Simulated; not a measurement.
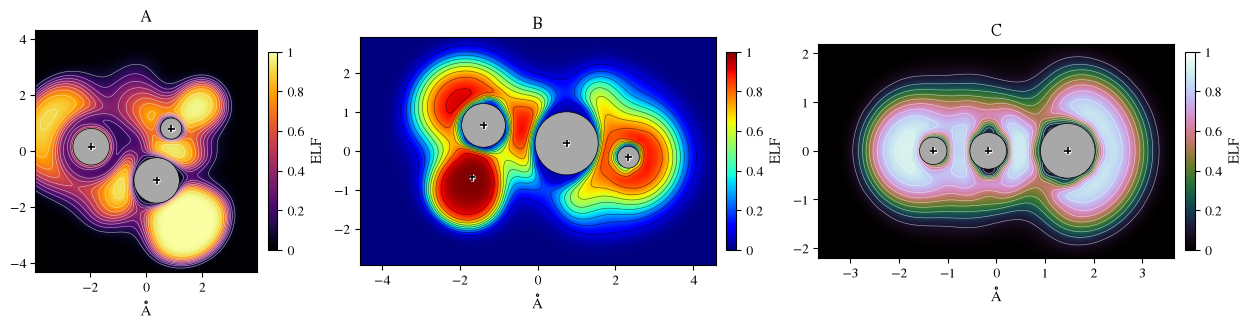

The electron localisation function of 3 systems, each on a plane through atoms (crosses mark nuclei in the plane; grey discs cover the cores).

Computed with an electronic-structure code, isolated molecule in a Gaussian basis; Kohn-Sham density functional theory, functional PBE0.

System 1: COS (charge +1, doublet), a plane that holds the molecular axis. Geometry: PBE0-D3(BJ)/def2-SVP.

```yaml
atoms:
  - { symbol: C, position_ang: [0.0000, 0.0000, -0.1676] }
  - { symbol: O, position_ang: [0.0000, 0.0000, -1.2979] }
  - { symbol: S, position_ang: [0.0000, 0.0000, 1.4656] }
```

System 2: AlHOS, the molecular plane. Geometry: PBE-D3(BJ)/def2-SVP.

```csv
atom,x (Å),y (Å),z (Å)
Al,0.1052,0.0309,2.3994
O,-1.3422,0.7530,2.5488
S,2.0510,-0.9375,2.1811
H,2.0102,-0.7302,0.8311
```

System 3: CH₂AlPSn, the plane of atoms C1, Al2 and Sn4. Geometry: PBE0-D3(BJ)/def2-SVP; core potentials replace the inner electrons of Sn.

```xyz
6

C    -0.8664   -1.3501    2.8491
Al   -0.0735    0.3931    2.6778
P    -0.3776   -1.6887    4.4689
Sn    1.9356   -1.0115    3.6247
H    -0.7976    1.7855    2.4460
H    -1.5484   -2.0187    2.3047
```

Question: Which map belongs to which system?

Answer: Panel A is system 3, CH₂AlPSn: the plane holds C, Al and Sn. C–Al (1.92 Å): the ELF peaks at about 0.95 in the valence shell of C, 0.7 Å from its nucleus, and is about 0.75 at the midpoint. Panel B is system 2, AlHOS: the plane holds Al, O, S and H. Al–O (1.62 Å): the ELF peaks at about 0.80 in the valence shell of O, 0.6 Å from its nucleus, and is about 0.40 at the midpoint. Panel C is system 1, COS: the plane holds C, O and S. C–O (1.13 Å): the ELF peaks at about 0.80 between the atoms: a short, multiple covalent bond.

Time and hardware: 3 timed runs behind this (inputs of 3 to 6 atoms) needed 3.3 to 11 s of wall time each, on one thread of Arm Neoverse V2. Launch command: `dft run input.yaml --threads 1 --pin off --max-ram 2610MiB --events-out events.jsonl --progress --plain --runs-dir runs`. The hosts were shared with other jobs. The program was a development build.
